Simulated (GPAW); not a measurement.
Consider WS2 (monolayer).

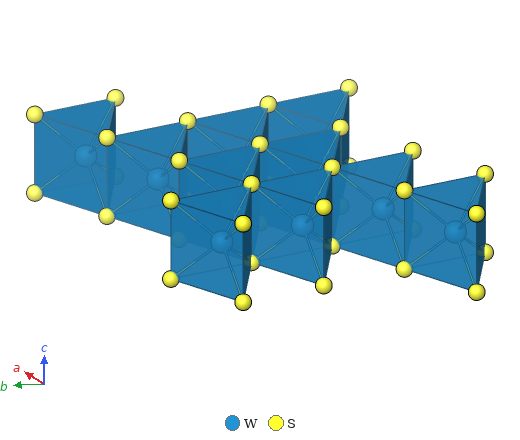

The structure (tungsten blue, sulfur yellow). Some periodic images of atoms are drawn too.

```xyz
21
Lattice="-6.3600 -5.5079 0.0000 1.5900 -8.2619 0.0000 0.0000 0.0000 12.7400" Properties=species:S:1:pos:R:3
W    -4.7700  -13.7698    6.3700
W    -1.5900   -2.7539    6.3700
W     0.0000   -5.5079    6.3700
W    -3.1800   -5.5079    6.3700
W    -1.5900   -8.2619    6.3700
W    -4.7700   -8.2619    6.3700
W    -3.1800  -11.0158    6.3700
S    -4.7700   -4.5899    7.9451
S     0.0000   -1.8360    7.9451
S    -4.7700  -10.0978    7.9451
S    -1.5900   -4.5899    7.9451
S     0.0000   -7.3439    7.9451
S    -3.1800   -7.3439    7.9451
S    -1.5900  -10.0978    7.9451
S    -4.7700   -4.5899    4.7949
S     0.0000   -1.8360    4.7949
S    -4.7700  -10.0978    4.7949
S    -1.5900   -4.5899    4.7949
S     0.0000   -7.3439    4.7949
S    -3.1800   -7.3439    4.7949
S    -1.5900  -10.0978    4.7949
```

Absorber: atom 8, with 3 W at 2.42 Å (pyramidal). Method: GPAW, PBE, excited-electron core hole (neutral cell), 21-atom cell with 8.4 Å between holes, 3×3×1 k points, dipole transitions, Gaussian full width 0.9 eV up to 4 eV, rising linearly to 3.5 eV at 25 eV, without spin-orbit coupling.

Question: Where do the maxima of the S K edge fall?

Main maxima up to 20 eV above the zero (height): 0.4 eV (3.34), 5.4 eV (0.80), 7.4 eV (1.03), 10.1 eV (1.33) and 18.6 eV (1.01). A K edge sees empty p states; the first features are S p mixed into the empty d states of the W neighbours, and the broad ones above probably into the cations' higher empty bands. The total-energy difference is 2484.41 eV. One term is added: -16.94 eV, since the hole is spin-paired here and a spin-polarised one costs that much less in the free atom (computed apart). The photon energy is then 2467.47 eV. The functional leaves an error of a few eV in such absolute values.

The S K spectrum (energy from the bottom of the conduction band, which holds the excited electron; intensity scaled to a mean of 1 over the first 20 eV):

| E (eV) | isotropic | ε ∥ x | ε ∥ z |
| --- | --- | --- | --- |
| -2.0 | 0.00 | 0.00 | 0.00 |
| -0.5 | 0.43 | 0.56 | 0.17 |
| 1.0 | 1.92 | 2.13 | 1.49 |
| 2.5 | 1.19 | 1.21 | 1.15 |
| 4.0 | 0.37 | 0.20 | 0.72 |
| 5.5 | 0.79 | 0.48 | 1.42 |
| 7.0 | 0.94 | 0.86 | 1.11 |
| 8.5 | 0.92 | 1.01 | 0.73 |
| 10.0 | 1.32 | 1.48 | 1.01 |
| 11.5 | 1.00 | 0.92 | 1.15 |
| 13.0 | 0.77 | 0.80 | 0.72 |
| 14.5 | 0.69 | 0.72 | 0.63 |
| 16.0 | 0.79 | 0.74 | 0.90 |
| 17.5 | 0.95 | 0.91 | 1.03 |
| 19.0 | 1.00 | 1.05 | 0.91 |
| 20.5 | 0.91 | 1.00 | 0.74 |

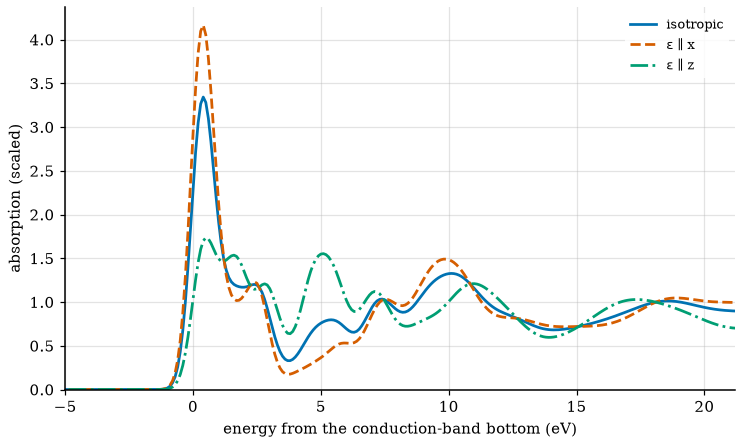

The S K edge.

Some eV above the zero the states pass the vacuum level, and features normal to the sheet may then be states of the box. The mesh is coarse (0.29 Å⁻¹ between points), so small maxima may be mesh ripples.

Measured cost of the runs behind these results (GPAW, PBE, WS2, 21 atoms, cutoff 400 eV), all on 4 MPI ranks of Arm Neoverse V1, shared host:

| run | k-mesh | spectrum's k-mesh | empty bands | core hole | wall time |
| --- | --- | --- | --- | --- | --- |
| SCF | 4×4×1 | – | – | – | 2.8 min |
| core-level spectrum | 2×2×1 | 3×3×1 | 253 | XCH | 5.3 min |

[Banner, clock and machine lines of the logs are left out without a mark of their own.]

[Logs are printed without paths, hosts, clocks, repeated set-up lines and the standing remarks that a program may print on its own settings, such as how far it seeks lower states.]

[Hosts, paths, dates, database ids (printed as entryN), source tags and the programs' standing remarks are cut or masked in the printed files.]

[Lists of maxima count a maximum above −3 eV only where it reaches 4 % of the highest in the window and stands out from its surroundings by 2 % of it (1.5 % where it reaches 55 %); shoulders and weaker maxima are passed over, and of the rest the first, up to two pre-edge ones and the few strongest are named.]
